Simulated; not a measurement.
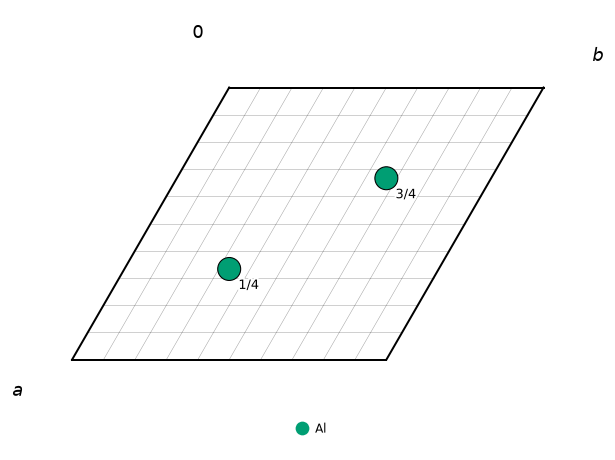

Plan of a unit cell projected along c (a down the page, b across); the numbers are heights as fractions of c, and atoms on the cell's edges are repeated. The grid marks tenths of a and b. Source: coordinates from a relaxation at fixed volume with the program, DFT r2SCAN, scalar-relativistic, plane waves, PAW; the starting structure was generated, so it need not be a known form of this composition. Symmetry computed with spglib at a tolerance of 0.002 Å; standard conventional cell.

a = 2.878 Å, b = 2.878 Å, c = 4.647 Å, α = 90.00°, β = 90.00°, γ = 120.00°.

Q: What does the cell contain?

A: 2 Al: Al, Z = 2.

Q: Give the fractional coordinates of all atoms, to two places.

A:
| atom | x | y | z |
| --- | --- | --- | --- |
| Al | 0.33 | 0.67 | 0.75 |
| Al | 0.67 | 0.33 | 0.25 |

Timing: the r2SCAN fixed-volume relaxation behind this (2 atoms in its input) took 5.6 s of wall time on 2 threads (processor not recorded). The program was a development build.
